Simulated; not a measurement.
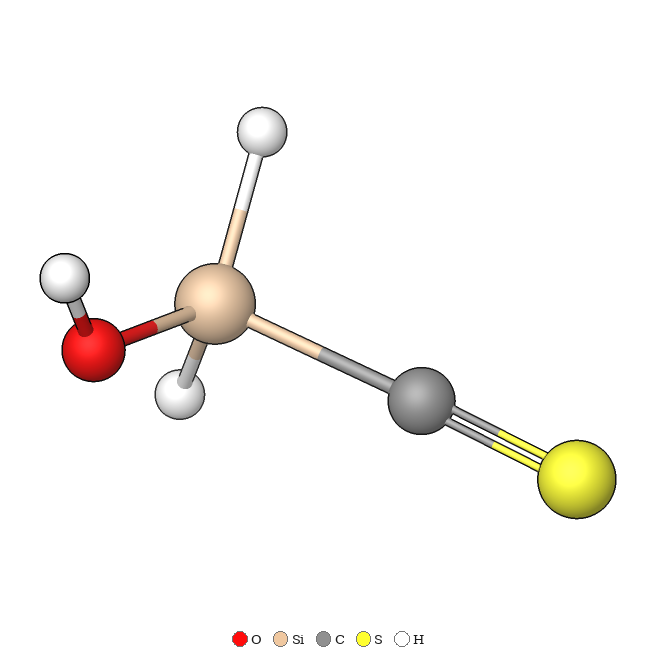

(Drawn from a calculation with the program.)

Ball-and-stick drawing of a structure. Multiple sticks mark multiple bonds (one Kekulé form).

State: charge +1, singlet.

Describe the molecule.

It has 7 atoms: 1 carbon, 3 hydrogen, 1 oxygen, 1 sulfur and 1 silicon (CH3OSSi(+)). SMILES: `O[SiH2][C+]=S`. It has no ring. Among its groups: Si–H bond, Si–O bond. The point group is C1. Coordination: 1 O bent; 1 Si tetrahedral; 1 C linear.

Cost: the PBE0-D4/def2-TZVP relaxation behind this (7 atoms in its input) took 66 s of wall time on 2 threads of Arm Neoverse V2. The host was shared with other jobs. The program was a development build.
